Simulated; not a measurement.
**Cs2Sb3: what a guessed cell relaxes into**

The task: take a trial cell of Cs2Sb3 to zero force and stress.

Computed with an electronic-structure code (DFT PBE, scalar-relativistic, plane waves, PAW, unless a step's input says otherwise).

### Step 1. The starting structure

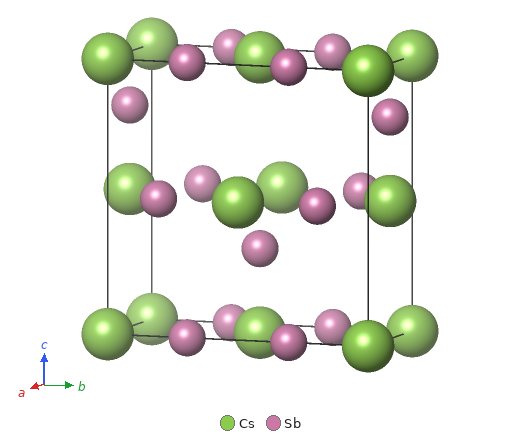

The starting structure, seen slightly off an axis (caesium green, antimony pink). Atoms on the faces are drawn again on the opposite ones. The cell drawn here is the conventional one.

Structure file:

```cif
data_structure
_symmetry_space_group_name_H-M 'Amm2'
_symmetry_Int_Tables_number 38
_cell_length_a 5.2634
_cell_length_b 11.4515
_cell_length_c 11.4515
_cell_angle_alpha 90.000
_cell_angle_beta 90.000
_cell_angle_gamma 90.000
_cell_volume 690.22
loop_
_atom_site_label
_atom_site_type_symbol
_atom_site_symmetry_multiplicity
_atom_site_Wyckoff_symbol
_atom_site_fract_x
_atom_site_fract_y
_atom_site_fract_z
_atom_site_occupancy
Cs1 Cs 2 a 0.00000 0.00000 0.00000 1
Cs2 Cs 2 b 0.50000 0.00000 0.50000 1
Sb1 Sb 4 d 0.00000 0.80500 0.50000 1
Sb2 Sb 2 b 0.50000 0.00000 0.80500 1
```

Recipe of the guess: ordered vacancies on the anion sites of rutile (Amm2, No. 38). Lengths come from tabulated atomic sizes and are only a guess.

### Step 2. Probe: one point on a coarse mesh

The input, input.yaml:

```yaml
crystal:
  lattice:
    - [5.26335015, 0.0, 0.0]
    - [0.0, 5.72577013, 5.72577013]
    - [0.0, -5.72577013, 5.72577013]
  atoms:
    - { symbol: Cs, position: [0.0, 0.0, 0.0] }
    - { symbol: Cs, position: [0.5, 0.5, 0.5] }
    - { symbol: Sb, position: [0.0, 0.305, 0.695] }
    - { symbol: Sb, position: [0.0, 0.695, 0.305] }
    - { symbol: Sb, position: [0.5, 0.805, 0.805] }
basis:
  ecutwfc: 420
kpoints:
  mp_grid: { grid: [4, 2, 2] }
hamiltonian:
  xc: pbe
scf:
  occupations: { method: gaussian, width: 0.1 }
  lower_state_search: "off"
output:
  forces: true
  stress: true
  eigenvalues: true
```

Launch:

```console
> dft run input.yaml --threads 1 --pin off --max-ram 2560MiB --backend cpu --events-out ev --progress --plain --runs-dir out
```

The program printed, cut to the lines that bear on the results:

```text
Warning: RAYON_NUM_THREADS=1 ignored (pool sized by the plan → 1); use --threads N
[...]
Pseudopotentials: kind: paw
Pseudopotential: Cs, paw, valence charge 9, recommended cutoff 420 eV (normal), Cs.paw
Pseudopotential: Sb, paw, valence charge 15, recommended cutoff 420 eV (normal), Sb.paw
Functional definition: PBE
[...]
Crystal: 5 atoms, lattice volume = 345.112 Å³
Basis set: ecut = 420 eV, 6737 PW (Γ), exchange–correlation on 72×120×120 points (8 copies of the dense FFT grid, shifted against one another)
Bands: 38, of which v1, the nominal top of the filled ones, is band 32 counted from 1 (31 counted from 0)
Symmetry: 4 space group operations
Space group: Amm2 (ITA 38), of the structure as read, at distance tolerance 7.0e-5 Å
[...]
SCF converged after 10 iterations
Free energy (F): -30789.711514 eV
[...]
E sigma→0 (E₀):  -30789.670453 eV
Entropy (-TS):   -0.082122 eV (-16.424 meV/atom)
Fermi energy:    1.999323 eV
[...]
--- Forces (eV/Å), atoms counted from 1 ---
  atom   1  Cs     0.00000000     0.00000000     0.75882684
  atom   2  Cs     0.00000000     0.00000000    -0.66303597
  atom   3  Sb     0.00000000     0.08270007     0.10658188
  atom   4  Sb     0.00000000    -0.08270007     0.10658188
  atom   5  Sb     0.00000000     0.00000000    -0.30910233
[...]
--- Stress (GPa, compression-positive) ---
        1.700359       0.000000       0.000000
        0.000000      -0.092940       0.000000
        0.000000       0.000000       0.191803
  P = ⅓ Tr σ = 0.5997 GPa (5.997 kbar)
--- Band table (eV; the first three rows and the last of 9) ---
[...]
```

It took 18 s on 1 thread of Arm Neoverse N1, shared host; peak memory 0.47 GiB.

Read-out: pressure 0.6 GPa, largest force 0.76 eV/Å, gap on this mesh none (metal). A cheap, loose relaxation comes first.

(Continued in part 2 of 4.)
